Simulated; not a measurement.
The input:

```
crystal:
  lattice:
    - [5.7979506, 0.0, 0.0]
    - [0.0, 5.7979506, 0.0]
    - [0.0, 0.0, 5.7979506]
  atoms:
    - { symbol: Ge, position: [0.251017, 0.251017, 0.251017] }
    - { symbol: Ge, position: [0.0, 0.5, 0.5] }
    - { symbol: Ge, position: [0.5, 0.5, 0.0] }
    - { symbol: Ge, position: [0.5, 0.0, 0.5] }
    - { symbol: Ge, position: [0.748983, 0.251017, 0.748983] }
    - { symbol: Ge, position: [0.748983, 0.748983, 0.251017] }
    - { symbol: Ge, position: [0.251017, 0.748983, 0.748983] }
    - { symbol: Au, position: [0.0, 0.0, 0.0] }
basis:
  ecutwfc: 500
kpoints:
  mp_grid: { grid: [8, 8, 8] }
  band_path:
    path:
      - [[0.0, 0.0, 0.0], [0.0, 0.5, 0.0], [0.5, 0.5, 0.0], [0.0, 0.0, 0.0], [0.5, 0.5, 0.5], [0.0, 0.5, 0.0]]
      - [[0.5, 0.5, 0.5], [0.5, 0.5, 0.0]]
    npoints: 14
hamiltonian:
  xc: r2scan
scf:
  occupations: { method: gaussian, width: 0.1 }
  n_extra_bands: 20
output:
  forces: true
  stress: true
  eigenvalues: true
  populations: true
  dos: { projected: true, de: 0.02, nscf_kmesh: { grid: [10, 10, 10] } }
  bader: true
  write_density: true
  write_potential: true
  elf: true
  volumetric_format: npy
```

Command:
```bash
dft run input.yaml --threads 4 --pin off --max-ram 8192MiB --backend cpu --events-out ev --progress --plain --runs-dir out
```

What does the calculation give for the electronic structure? The path is Γ–X–M–Γ–R–X|R–M.

A metal: 3 bands cross the Fermi level along this path. Bands cross the Fermi level on every line of the path. At Γ the nearest levels lie 2.00 eV below and 0.33 eV above the Fermi level.

The structure is an invented one, so it need not be a known or stable phase. Spin-orbit coupling is left out, which matters for Au.

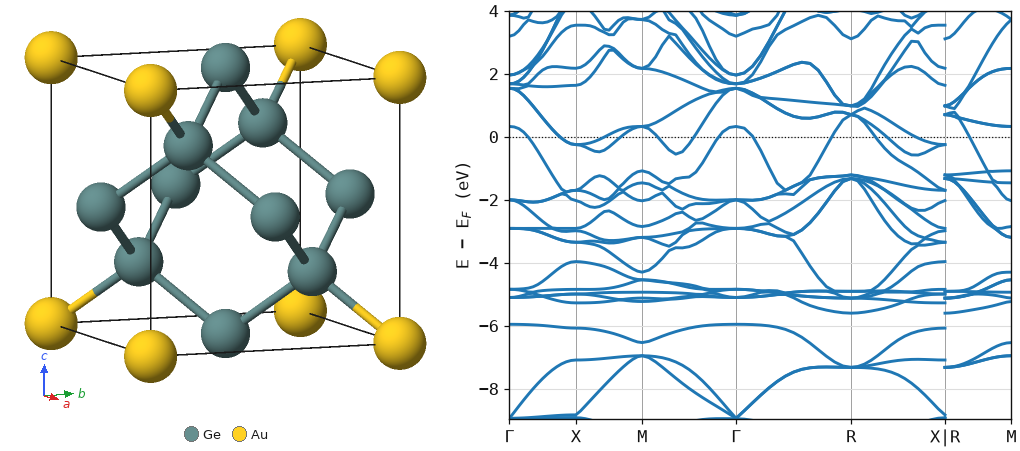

Band structure, beside the structure. Energies are counted from the Fermi level.

Cost: the r2SCAN single point behind this (8 atoms in its input) took 2 min of wall time on 4 threads of Arm Neoverse V2, with a peak memory of 1.7 GiB. The host was shared with other jobs. The program was a development build.
